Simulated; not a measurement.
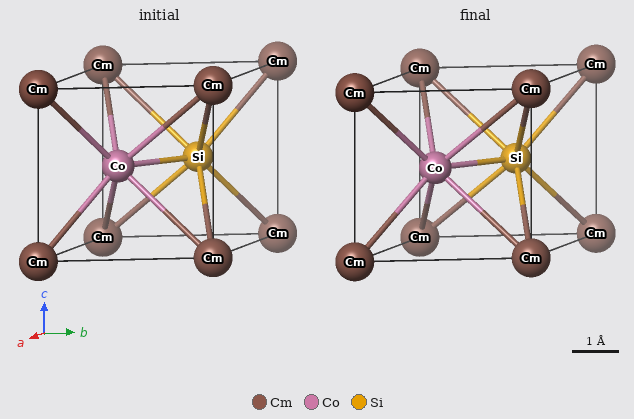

The structure of solid CmCoSi (built on the BaPtSb type) before (left) and after (right) a relaxation, at one scale.

Style: ball-and-stick. Shown: the cell of the calculation, slightly off an axis.

The calculation used an electronic-structure code, DFT LDA, scalar-relativistic, plane waves, PAW. Settings: plane-wave cutoff 420 eV; k-point mesh 10 × 10 × 8; occupations gaussian; smearing width 0.05 eV; collinear spin; cell relaxed at fixed volume; force threshold 0.01 eV/Å; at most 40 steps.

Describe what moved and what it gained.

The energy falls by 1.5 meV per atom in 3 accepted moves (5 points after the start). All forces vanish by symmetry, so only the cell relaxes. The pressure goes from 0.09 to −0.66 GPa. The SCF was repeated twice at an unchanged geometry on a basis and grid sized afresh for the cell, which shifted the energy by less than 0.05 meV per atom at most. No atom moves by more than 0.005 Å relative to the cell. The drawn cell changes at constant volume: a = b 3.902 → 3.938 Å (+0.9 %), c 3.847 → 3.778 Å (−1.8 %). Some distances before and after: Co–Si 2.253 → 2.273 Å, Cm–Si 2.962 → 2.956 Å, Cm–Co 2.962 → 2.956 Å. The space group stays P-6m2 (No. 187). The run may lie on a higher electronic state than the lowest, so the end point isn't shown to be the ground-state structure.

The LDA fixed-volume relaxation behind this (3 atoms in its input) took 67 s of wall time on 4 threads of Arm Neoverse N1, with a peak memory of 0.54 GiB. Command: `dft run input.yaml --threads 4 --pin off --max-ram 4096MiB --backend cpu --events-out ev --progress --plain --runs-dir out`. The host was shared, and the program was a development build.
